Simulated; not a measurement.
# Levels of theory for the phonons of ZnIn (built on the sites of a database entry of YZn), part 2 of 3

Wanted: the same phonon run on ZnIn (built on the sites of a database entry of YZn) at several levels of theory.

DFT PBEsol, scalar-relativistic, plane waves, PAW (the session's first sound run).

So far, highest frequency on the path or at a solved wavevector (cm⁻¹): step 5 (phonons at this level, cutoff 420 eV, level PBEsol, PAW) 163.

The structure was built from a prototype and need not be the compound's stable phase.

**8. Relaxation at the next level, cutoff 420 eV, level PBE, PAW**

PBE is the common GGA; it tends to give cells a little large. The cell is relaxed at this level first, starting from the base cell; the level goes from PBEsol, PAW to PBE, PAW.

This step: DFT PBE, scalar-relativistic, plane waves, PAW.

File input.yaml:

```yaml
crystal:
  lattice:
    - [0.0, 2.7950970052, 2.7950970052]
    - [2.7950970052, 0.0, 2.7950970052]
    - [2.7950970052, 2.7950970052, 0.0]
  atoms:
    - { symbol: In, position: [0.0, 0.0, 0.0] }
    - { symbol: Zn, position: [0.5, 0.5, 0.5] }
kpoints:
  mp_grid: { grid: [16, 16, 16] }
hamiltonian:
  xc: pbe
scf:
  occupations: { method: methfessel_paxton, width: 0.2 }
output:
  forces: true
  stress: true
  eigenvalues: true
relax:
  adjacent_minimum: "off"
  f_tol: 0.001
  max_steps: 60
  cell: { stress_tol: 0.01 }
```

Run with:

```sh
> dft run input.yaml --threads 8 --pin off --max-ram 14336MiB --backend cpu --events-out ev --progress --plain --runs-dir out
```

Numbers of over 12 decimals in the logs are rounded to 6 here.

Output:

```text
[...]
Crystal: 2 atoms, lattice volume = 43.674 Å³
Basis set: ecut = 420 eV, 869 PW (Γ), exchange–correlation on 54×54×54 points (8 copies of the dense FFT grid, shifted against one another)
Bands: 17, of which v1, the nominal top of the filled ones, is band 13 counted from 1 (12 counted from 0)
Symmetry: 48 space group operations
[...]
k-points: 145 of 4096
[...]
k-point 144: bands = [... 9 lower, 1.5282, 4.9665, 5.6174, 6.7886, 6.7886, 14.8177, 15.0484, 17.3382]
--- Relaxed structure (5 steps of the walk, 5 accepted, 2 SCFs on fresh bases) ---
[...]
cell:  # Å, volume = 47.2155 Å³
    - [0, 2.868698, 2.868698]
    - [2.868698, 0, 2.868698]
    - [2.868698, 2.868698, 0]
  atoms:
    - { symbol: In, position: [0, 0, 0] }
    - { symbol: Zn, position: [0.500000, 0.500000, 0.500000] }
[key lines of the parts left out:]
SCF converged after 6 iterations
Free energy (F): -8916.547105 eV
Fermi energy:    8.652618 eV
P = ⅓ Tr σ = 0.0001 GPa (0.001 kbar)
```

Wall time 5.4 s (8 threads of Arm Neoverse V2, shared host); peak memory 0.48 GiB; 37 s of CPU time.

Step by step:

| step | energy less that of the first step (eV) | largest force component (eV/Å) | pressure (GPa) | volume (Å³) |
| --- | --- | --- | --- | --- |
| 1 | 0.0000 | 0.0000 | 3.53 | 43.67 |
| 2 | -0.0340 | 0.0000 | -0.29 | 47.63 |
| 3 | -0.0344 | 0.0000 | -0.06 | 47.30 |
| 4 | -0.0345 | 0.0000 | 0.00 | 47.23 |
| 5* | -0.0356 | 0.0000 | -0.01 | 47.23 |
| 6 | -0.0356 | 0.0000 | 0.00 | 47.22 |
| 7* | -0.0356 | 0.0000 | 0.00 | 47.22 |

Relaxation steps marked * repeat the geometry before them on a plane-wave basis chosen anew for their cell, so energy and pressure can jump there.

The run keeps the 48 symmetry operations that it works with, so distortions that break them were not tested.

| conventional cell, symmetrised | before | after | change |
| --- | --- | --- | --- |
| a (Å) | 5.590 | 5.737 | +2.6 % |
| b (Å) | 5.590 | 5.737 | +2.6 % |
| c (Å) | 5.590 | 5.737 | +2.6 % |
| volume (Å³/atom) | 21.84 | 23.61 | +8.1 % |

The relaxed structure:

```cif
data_structure
_symmetry_space_group_name_H-M 'P 1'
_symmetry_Int_Tables_number 1
_cell_length_a 4.0570
_cell_length_b 4.0570
_cell_length_c 4.0570
_cell_angle_alpha 60.000
_cell_angle_beta 60.000
_cell_angle_gamma 60.000
_cell_volume 47.22
loop_
_atom_site_label
_atom_site_type_symbol
_atom_site_fract_x
_atom_site_fract_y
_atom_site_fract_z
_atom_site_occupancy
In1 In 0.00000 0.00000 0.00000 1
Zn2 Zn 0.50000 0.50000 0.50000 1
```

The volume is 23.61 Å³/atom, +8.1 % against the base level.

The cell grew by 8.1 % in volume.

**9. Phonons at this level, cutoff 420 eV, level PBE, PAW**

Phonons at this level's own cell.

File input.yaml:

```yaml
crystal:
  lattice:
    - [0.0, 2.868698152, 2.868698152]
    - [2.868698152, 0.0, 2.868698152]
    - [2.868698152, 2.868698152, 0.0]
  atoms:
    - { symbol: In, position: [0.0, 0.0, 0.0] }
    - { symbol: Zn, position: [0.5, 0.5, 0.5] }
kpoints:
  mp_grid: { grid: [16, 16, 16] }
hamiltonian:
  xc: pbe
scf:
  occupations: { method: methfessel_paxton, width: 0.2 }
output:
  eigenvalues: true
phonons:
  method: dfpt
  qmesh: [2, 2, 2]
  temperatures: { t_max: 1000, t_step: 50 }
  qpath:
    path:
      - [[0.0, 0.0, 0.0], [0.5, 0.0, 0.5], [0.625, 0.25, 0.625]]
      - [[0.375, 0.375, 0.75], [0.0, 0.0, 0.0], [0.5, 0.5, 0.5], [0.5, 0.25, 0.75], [0.5, 0.0, 0.5]]
    npoints: 10
```

Output:

```text
[...]
Crystal: 2 atoms, lattice volume = 47.215 Å³
Basis set: ecut = 420 eV, 941 PW (Γ), exchange–correlation on 60×60×60 points (8 copies of the dense FFT grid, shifted against one another)
Bands: 17, of which v1, the nominal top of the filled ones, is band 13 counted from 1 (12 counted from 0)
Symmetry: 48 space group operations
k-points: 145 of 4096
[...]
k-point 144: bands = [... 9 lower, 1.5282, 4.9665, 5.6174, 6.7886, 6.7886, 14.8177, 15.0484, 17.3382]
[...]
ASR residual: 3.946e-5 → 0.000e0 eV/Å²; symmetrization residual: 5.607e-6 eV/Å²
  ASR residual per site (eV/Å²): 1.08e-5 3.95e-5
  Γ frequencies (cm⁻¹): 0.00 0.00 0.00 122.51 122.51 122.51
--- Phonons (arbitrary-q DFPT): 3 irreducible q on the 2×2×2 mesh ---
[...]
interpolated dispersion: 62 rows × 6 modes
[...]
[key lines of the parts left out:]
SCF converged after 10 iterations
Free energy (F): -8916.547105 eV
Fermi energy:    8.652618 eV
```

Wall time 49 s (8 threads); peak memory 2.4 GiB.

The highest optical mode at the zone centre (no LO-TO term) is 122.5 cm⁻¹, -15.3 cm⁻¹ against the base run, at a volume +8.1 % from the base. Acoustic zeros apart, the lowest mode solved is imaginary, 28.7i cm⁻¹, so the energy falls along it.

**10. Relaxation at the next level, cutoff 420 eV, level PBE+D3(BJ), PAW**

PBE is the common GGA; it tends to give cells a little large. A dispersion correction is added, which pulls weakly bound parts together and so changes the cell and the soft modes. The cell is relaxed at this level first, starting from the base cell; the level goes from PBEsol, PAW to PBE+D3(BJ), PAW. More than one thing changes, so a shift can't be laid on one alone.

This step: DFT PBE+D3(BJ), scalar-relativistic, plane waves, PAW.

File input.yaml:

```yaml
crystal:
  lattice:
    - [0.0, 2.7950970052, 2.7950970052]
    - [2.7950970052, 0.0, 2.7950970052]
    - [2.7950970052, 2.7950970052, 0.0]
  atoms:
    - { symbol: In, position: [0.0, 0.0, 0.0] }
    - { symbol: Zn, position: [0.5, 0.5, 0.5] }
kpoints:
  mp_grid: { grid: [16, 16, 16] }
hamiltonian:
  xc: pbe
  dispersion: d3bj
scf:
  occupations: { method: methfessel_paxton, width: 0.2 }
output:
  forces: true
  stress: true
  eigenvalues: true
  write_density: true
  write_potential: true
  elf: true
  volumetric_format: npy
relax:
  adjacent_minimum: "off"
  f_tol: 0.001
  max_steps: 60
  cell: { stress_tol: 0.01 }
```

Output:

```text
[...]
Crystal: 2 atoms, lattice volume = 43.674 Å³
Basis set: ecut = 420 eV, 869 PW (Γ), exchange–correlation on 54×54×54 points (8 copies of the dense FFT grid, shifted against one another)
Bands: 17, of which v1, the nominal top of the filled ones, is band 13 counted from 1 (12 counted from 0)
Symmetry: 48 space group operations
[...]
k-points: 145 of 4096
[...]
k-point 144: bands = [... 9 lower, 2.1685, 5.7280, 6.3079, 7.3585, 7.3585, 15.9242, 16.1103, 18.2777]
--- Relaxed structure (3 steps of the walk, 3 accepted, 1 SCFs on fresh bases) ---
[...]
cell:  # Å, volume = 44.5865 Å³
    - [0, 2.814433, 2.814433]
    - [2.814433, 0, 2.814433]
    - [2.814433, 2.814433, 0]
  atoms:
    - { symbol: In, position: [0, 0, 0] }
    - { symbol: Zn, position: [0.5, 0.5, 0.5] }
[key lines of the parts left out:]
SCF converged after 8 iterations
Free energy (F): -8917.200881 eV
Fermi energy:    9.372489 eV
P = ⅓ Tr σ = -0.0085 GPa (-0.085 kbar)
```

The job ended after 3.3 s (8 threads; peak memory 0.48 GiB).

The steps of the relaxation:

| step | energy less that of the first step (eV) | largest force component (eV/Å) | pressure (GPa) | volume (Å³) |
| --- | --- | --- | --- | --- |
| 1 | 0.0000 | 0.0000 | 0.97 | 43.67 |
| 2 | -0.0022 | 0.0000 | -0.16 | 44.74 |
| 3 | -0.0024 | 0.0000 | -0.01 | 44.59 |
| 4* | -0.0027 | 0.0000 | -0.01 | 44.59 |

Relaxation steps marked * repeat the geometry before them on a plane-wave basis chosen anew for their cell, so energy and pressure can jump there.

The run keeps the 48 symmetry operations that it works with, so distortions that break them were not tested.

| conventional cell, symmetrised | before | after | change |
| --- | --- | --- | --- |
| a (Å) | 5.590 | 5.629 | +0.7 % |
| b (Å) | 5.590 | 5.629 | +0.7 % |
| c (Å) | 5.590 | 5.629 | +0.7 % |
| volume (Å³/atom) | 21.84 | 22.29 | +2.1 % |

Final coordinates:

```xyz
2
Lattice="0.0000 2.8144 2.8144 2.8144 0.0000 2.8144 2.8144 2.8144 0.0000" Properties=species:S:1:pos:R:3 pbc="T T T"
In    0.0000    0.0000    0.0000
Zn    2.8144    2.8144    2.8144
```

The volume is 22.29 Å³/atom, +2.1 % against the base level.

The cell grew by 2.1 % in volume.

**11. Phonons at this level, cutoff 420 eV, level PBE+D3(BJ), PAW**

Phonons at this level's own cell.

input.yaml, the sections that differ from step 10:

```yaml
crystal:
  lattice:
    - [0.0, 2.8144334573, 2.8144334573]
    - [2.8144334573, 0.0, 2.8144334573]
    - [2.8144334573, 2.8144334573, 0.0]
  atoms:
    - { symbol: In, position: [0.0, 0.0, 0.0] }
    - { symbol: Zn, position: [0.5, 0.5, 0.5] }
output:
  eigenvalues: true
phonons:
  method: dfpt
  qmesh: [2, 2, 2]
  temperatures: { t_max: 1000, t_step: 50 }
  qpath:
    path:
      - [[0.0, 0.0, 0.0], [0.5, 0.0, 0.5], [0.625, 0.25, 0.625]]
      - [[0.375, 0.375, 0.75], [0.0, 0.0, 0.0], [0.5, 0.5, 0.5], [0.5, 0.25, 0.75], [0.5, 0.0, 0.5]]
    npoints: 10
# kpoints, hamiltonian, scf: as in step 10
# relax: removed
```

Output:

```text
[...]
Crystal: 2 atoms, lattice volume = 44.586 Å³
Basis set: ecut = 420 eV, 893 PW (Γ), exchange–correlation on 54×54×54 points (8 copies of the dense FFT grid, shifted against one another)
Bands: 17, of which v1, the nominal top of the filled ones, is band 13 counted from 1 (12 counted from 0)
Symmetry: 48 space group operations
k-points: 145 of 4096
[...]
ASR residual per site (eV/Å²): 2.75e-6 3.78e-5
  Γ frequencies (cm⁻¹): 0.00 0.00 0.00 137.93 137.93 137.93
--- Phonons (arbitrary-q DFPT): 3 irreducible q on the 2×2×2 mesh ---
[...]
interpolated dispersion: 62 rows × 6 modes
[...]
[key lines of the parts left out:]
SCF converged after 10 iterations
Free energy (F): -8917.200881 eV
Fermi energy:    9.372488 eV
```

Elapsed: 46 s, on 8 threads; peak memory 2.3 GiB; 5.6 min of CPU time.

The highest optical mode at the zone centre (no LO-TO term) is 137.9 cm⁻¹, +0.1 cm⁻¹ against the base run, at a volume +2.1 % from the base. Acoustic zeros apart, the lowest mode solved is imaginary, 38.6i cm⁻¹, so the energy falls along it.

**12. Relaxation at the next level, cutoff 250 eV, level PBEsol, PAW, 250 eV**

This rung keeps the level and lowers the cutoff, to see what a cheap basis costs in accuracy. The cell is relaxed at this level first, starting from the base cell; the level goes from PBEsol, PAW to PBEsol, PAW, 250 eV, with a cutoff of 250 eV.

This step: DFT PBEsol, scalar-relativistic, plane waves, PAW.

File input.yaml:

```yaml
crystal:
  lattice:
    - [0.0, 2.7950970052, 2.7950970052]
    - [2.7950970052, 0.0, 2.7950970052]
    - [2.7950970052, 2.7950970052, 0.0]
  atoms:
    - { symbol: In, position: [0.0, 0.0, 0.0] }
    - { symbol: Zn, position: [0.5, 0.5, 0.5] }
kpoints:
  mp_grid: { grid: [16, 16, 16] }
hamiltonian:
  xc: pbesol
scf:
  occupations: { method: methfessel_paxton, width: 0.2 }
output:
  forces: true
  stress: true
  eigenvalues: true
basis:
  ecutwfc: 250.0
relax:
  adjacent_minimum: "off"
  f_tol: 0.001
  max_steps: 60
  cell: { stress_tol: 0.01 }
```

Output:

```text
Warning: basis.ecutwfc = 250 eV is below the records' recommended 420 eV, and the density's cutoff is lower with it unless basis.ecutrho_ratio is high enough to keep the records' density cutoff: compare with a run at a higher cutoff
[...]
Crystal: 2 atoms, lattice volume = 43.674 Å³
[...]
k-point 144: bands = [... 9 lower, 0.9228, 5.0390, 5.8015, 6.8854, 6.8854, 15.2678, 15.4174, 17.6468]
--- Relaxed structure (23 steps of the walk, 22 accepted, 12 SCFs on fresh bases) ---
[...]
cell:  # Å, volume = 45.8752 Å³
    - [0, 2.841293, 2.841293]
    - [2.841293, 0, 2.841293]
    - [2.841293, 2.841293, 0]
  atoms:
    - { symbol: In, position: [0, 0, 0] }
    - { symbol: Zn, position: [0.5, 0.5, 0.5] }
[key lines of the parts left out:]
SCF converged after 7 iterations
Free energy (F): -8803.880758 eV
Fermi energy:    8.838772 eV
P = ⅓ Tr σ = 0.0078 GPa (0.078 kbar)
```

Elapsed: 16 s, on 8 threads; peak memory 0.41 GiB; 1.7 min of CPU time.

Relaxation path (22 of 35):

| step | energy less that of the first step (eV) | largest force component (eV/Å) | pressure (GPa) | volume (Å³) |
| --- | --- | --- | --- | --- |
| 1 | 0.0000 | 0.0000 | 2.63 | 43.67 |
| 3 | 0.1012 | 0.0000 | 0.18 | 43.97 |
| 4 | 0.1087 | 0.0000 | 0.00 | 44.00 |
| 6 | 0.0850 | 0.0000 | 0.95 | 44.27 |
| 7 | 0.1567 | 0.0000 | -0.02 | 44.47 |
| 9* | -0.0006 | 0.0000 | 1.70 | 44.47 |
| 11 | 0.1766 | 0.0000 | -0.10 | 44.99 |
| 12 | 0.1663 | 0.0000 | 0.00 | 44.96 |
| 14 | 0.0919 | 0.0000 | 0.02 | 45.29 |
| 16* | -0.0221 | 0.0000 | 0.68 | 45.30 |
| 17 | 0.0442 | 0.0000 | 0.03 | 45.50 |
| 19* | -0.0146 | 0.0000 | 0.47 | 45.51 |
| 20 | 0.0319 | 0.0000 | 0.02 | 45.65 |
| 22* | -0.0176 | 0.0000 | 0.31 | 45.66 |
| 24 | 0.0146 | 0.0000 | 0.00 | 45.75 |
| 25* | -0.0181 | 0.0000 | 0.17 | 45.75 |
| 27* | -0.0173 | 0.0000 | 0.09 | 45.81 |
| 29* | -0.0174 | 0.0000 | 0.06 | 45.84 |
| 30 | -0.0110 | 0.0000 | 0.00 | 45.86 |
| 32 | -0.0145 | 0.0000 | 0.00 | 45.87 |
| 33* | -0.0259 | 0.0000 | 0.02 | 45.87 |
| 35* | -0.0277 | 0.0000 | 0.01 | 45.88 |

Relaxation steps marked * repeat the geometry before them on a plane-wave basis chosen anew for their cell, so energy and pressure can jump there. Other such steps can lie between the rows shown. Relaxation step 2 was tried and not accepted.

Forces are held to the 48 operations that the run works with; a distortion that breaks them can't arise in this run.

| conventional cell, symmetrised | before | after | change |
| --- | --- | --- | --- |
| a (Å) | 5.590 | 5.683 | +1.7 % |
| b (Å) | 5.590 | 5.683 | +1.7 % |
| c (Å) | 5.590 | 5.683 | +1.7 % |
| volume (Å³/atom) | 21.84 | 22.94 | +5.0 % |

Final coordinates:

```
In Zn
1.0
     0.00000    2.84129    2.84129
     2.84129    0.00000    2.84129
     2.84129    2.84129    0.00000
In Zn
1 1
Cartesian
  0.0000 0.0000 0.0000
  2.8413 2.8413 2.8413
```

The volume is 22.94 Å³/atom, +5.0 % against the base level.

**13. Phonons at this level, cutoff 250 eV, level PBEsol, PAW, 250 eV**

Phonons at this level's own cell.

input.yaml, the sections that differ from step 12:

```yaml
crystal:
  lattice:
    - [0.0, 2.8412930343, 2.8412930343]
    - [2.8412930343, 0.0, 2.8412930343]
    - [2.8412930343, 2.8412930343, 0.0]
  atoms:
    - { symbol: In, position: [0.0, 0.0, 0.0] }
    - { symbol: Zn, position: [0.5, 0.5, 0.5] }
output:
  eigenvalues: true
phonons:
  method: dfpt
  qmesh: [2, 2, 2]
  temperatures: { t_max: 1000, t_step: 50 }
  qpath:
    path:
      - [[0.0, 0.0, 0.0], [0.5, 0.0, 0.5], [0.625, 0.25, 0.625]]
      - [[0.375, 0.375, 0.75], [0.0, 0.0, 0.0], [0.5, 0.5, 0.5], [0.5, 0.25, 0.75], [0.5, 0.0, 0.5]]
    npoints: 10
# kpoints, hamiltonian, scf, basis: as in step 12
# relax: removed
```

Output:

```text
[...]
Crystal: 2 atoms, lattice volume = 45.875 Å³
Basis set: ecut = 250 eV, 411 PW (Γ), exchange–correlation on 48×48×48 points (8 copies of the dense FFT grid, shifted against one another)
Bands: 17, of which v1, the nominal top of the filled ones, is band 13 counted from 1 (12 counted from 0)
Symmetry: 48 space group operations
k-points: 145 of 4096
[...]
k-point 144: bands = [... 9 lower, 0.9228, 5.0390, 5.8015, 6.8854, 6.8854, 15.2678, 15.4174, 17.6468]
[...]
ASR residual: 2.206e-5 → 0.000e0 eV/Å²; symmetrization residual: 2.143e-5 eV/Å²
  ASR residual per site (eV/Å²): 8.90e-6 2.21e-5
  Γ frequencies (cm⁻¹): 0.00 0.00 0.00 142.12 142.12 142.12
--- Phonons (arbitrary-q DFPT): 3 irreducible q on the 2×2×2 mesh ---
[...]
interpolated dispersion: 62 rows × 6 modes
[...]
[key lines of the parts left out:]
SCF converged after 10 iterations
Free energy (F): -8803.880758 eV
Fermi energy:    8.838772 eV
```

Elapsed: 28 s, on 8 threads; peak memory 1.5 GiB; 3.3 min of CPU time.

The highest optical mode at the zone centre (no LO-TO term) is 142.1 cm⁻¹, +4.3 cm⁻¹ against the base run, at a volume +5.0 % from the base. Acoustic zeros apart, the lowest mode solved is real, 25.7 cm⁻¹.

**14. Comparing the runs**

Times are for 8 threads of Arm Neoverse V2, shared host. The runs compared:

| no. | level | highest optical mode at the zone centre (no LO-TO term) (cm⁻¹) | volume per atom (Å³) | time | memory (GiB) |
| --- | --- | --- | --- | --- | --- |
| 1 | PBEsol, PAW | 137.8 | 21.84 | 48 s | 2.3 |
| 2 | LDA, PAW | 143.6 | 20.87 | 42 s | 2.2 |
| 3 | PBE, PAW | 122.5 | 23.61 | 49 s | 2.4 |
| 4 | PBE+D3(BJ), PAW | 137.9 | 22.29 | 46 s | 2.3 |
| 5 | PBEsol, PAW, 250 eV | 142.1 | 22.94 | 28 s | 1.5 |

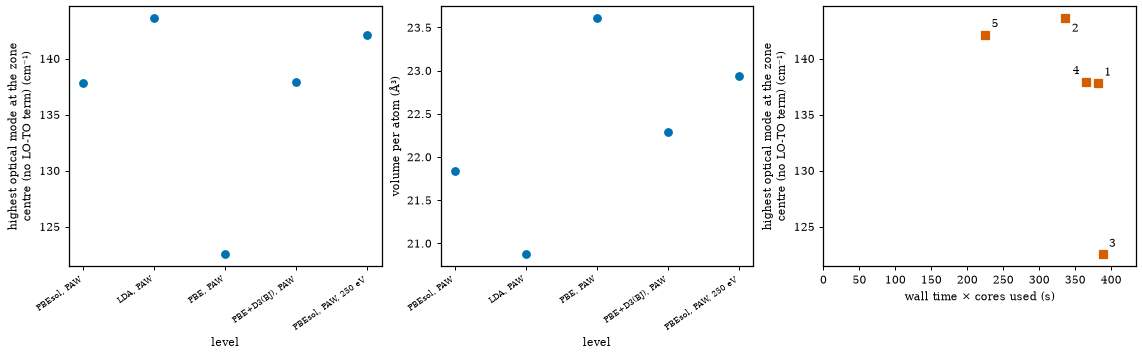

The series as plots; the last panel sets the first result against cost, with the runs numbered as in the table.

The runs together. Table of phonon density of states by wavenumber; read off at these points; values in 1/cm⁻¹/cell:

| wavenumber (cm⁻¹) | PBEsol, PAW | LDA, PAW | PBE, PAW | PBE+D3(BJ), PAW | PBEsol, PAW, 250 eV |
| --- | --- | --- | --- | --- | --- |
| -40.0 | 0.0381 | 0.0234 | 0.0136 | 0.0384 | - |
| -20.0 | 0.0176 | 0.0187 | 0.0237 | 0.0162 | 0.00691 |
| 0.0 | 0.0100 | 0.0101 | 0.0114 | 0.00978 | 0.00849 |
| 20.0 | 0.0118 | 0.0122 | 0.0145 | 0.0114 | 0.0271 |
| 40.0 | 0.0215 | 0.0210 | 0.0263 | 0.0209 | 0.0296 |
| 60.0 | 0.0275 | 0.0263 | 0.0355 | 0.0271 | 0.0306 |
| 71.0 | 0.0329 | 0.0301 | 0.0697 | 0.0322 | 0.0331 |
| 80.0 | 0.0572 | 0.0387 | 0 | 0.0519 | 0.0388 |
| 100.0 | 0 | 0 | 0.0721 | 0 | 0 |
| 111.0 | 0.0693 | 0.0175 | 0.0582 | 0.0655 | 3.1e-4 |
| 113.0 | 0.0639 | 0.0385 | 0.0608 | 0.0687 | 0.00738 |
| 117.0 | 0.0504 | 0.0684 | 0.0693 | 0.0509 | 0.0363 |
| 120.0 | 0.0495 | 0.0552 | 0.0867 | 0.0493 | 0.0631 |
| 123.0 | 0.0501 | 0.0490 | 0.110 | 0.0495 | 0.0599 |
| 137.0 | 0.0982 | 0.0584 | 0.0251 | 0.0902 | 0.0639 |
| 140.0 | 0.0833 | 0.0678 | 0.0160 | 0.0828 | 0.0768 |
| 143.0 | 0.0737 | 0.0954 | 0.00767 | 0.0733 | 0.0974 |
| 160.0 | 0.00996 | 0.0253 | - | 0.0136 | 0.0282 |

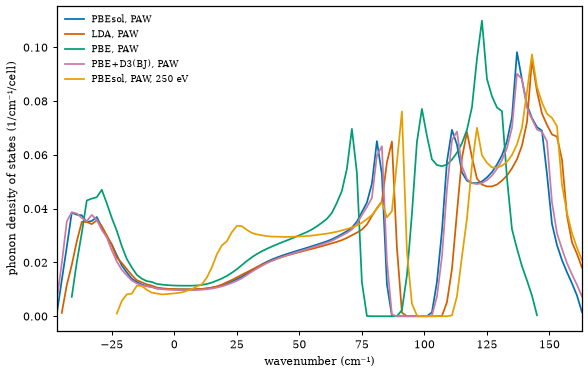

Phonon density of states against wavenumber.

[end of part 2 of 3]

[Logs are printed without paths, hosts, clocks, repeated set-up lines and the standing remarks that a program may print on its own settings, such as how far it seeks lower states.]

[Hosts, paths, dates, database ids (printed as entryN), source tags and the programs' standing remarks are cut or masked in the printed files.]
